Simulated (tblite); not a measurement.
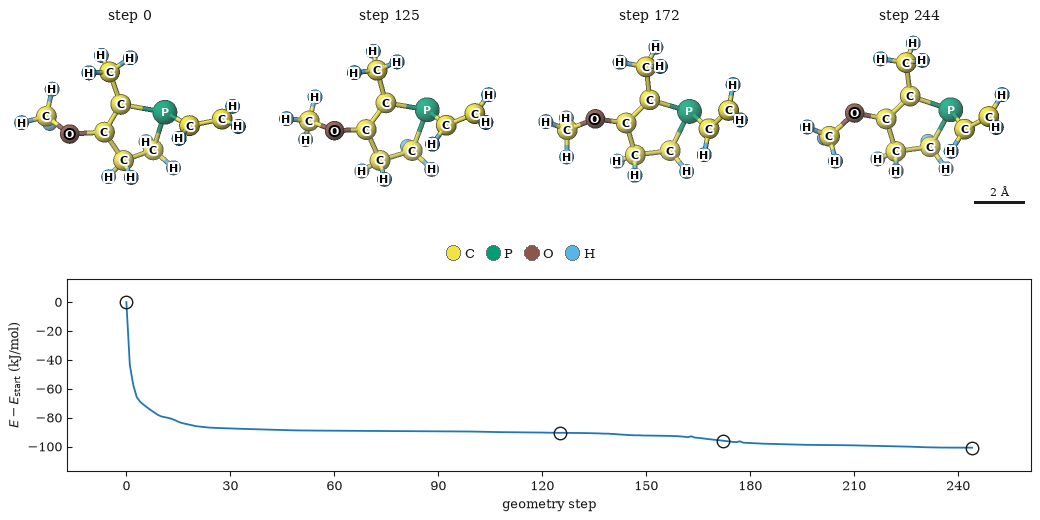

Frames of a relaxation of C8H13OP, marked on the history of the run. A ball-and-stick model, seen at a tilt.

Computed with tblite, GFN2-xTB geometry optimisation, gas phase. 

What happens along the run?

The energy falls by 100.7 kJ/mol in 244 geometry steps. The atom that moves furthest after the best rigid fit is an H atom (2.46 Å). Largest moves by element: H 2.46 Å, C 0.94 Å, O 0.87 Å, P 0.50 Å. Some distances before and after: C–O 1.421 → 1.368 Å, C–C 1.462 → 1.506 Å, C–H 1.136 → 1.095 Å, C–C 1.493 → 1.531 Å. Among the angles between lasting bonds that change: C–P–C 111.5° → 96.0°, P–C–C 98.0° → 109.0°, C–P–C 109.3° → 98.7°. Among other motions, torsion angles change about C–O by about 105°, C–P by about 45°, C–C by about 35°. From step 0 to 125: an H atom moves most (0.80 Å), energy −90.5 kJ/mol. From step 125 to 172: an H atom moves most (1.04 Å), energy −5.47 kJ/mol. From step 172 to 244: an H atom moves most (0.78 Å), energy −4.78 kJ/mol.

Timing: the GFN2-xTB geometry optimisation behind this (23 atoms in its input) took 3.8 s on one thread of Intel Xeon Platinum 8488C, with a peak memory of 0.18 GiB. The host was shared with other jobs, which can slow a run.
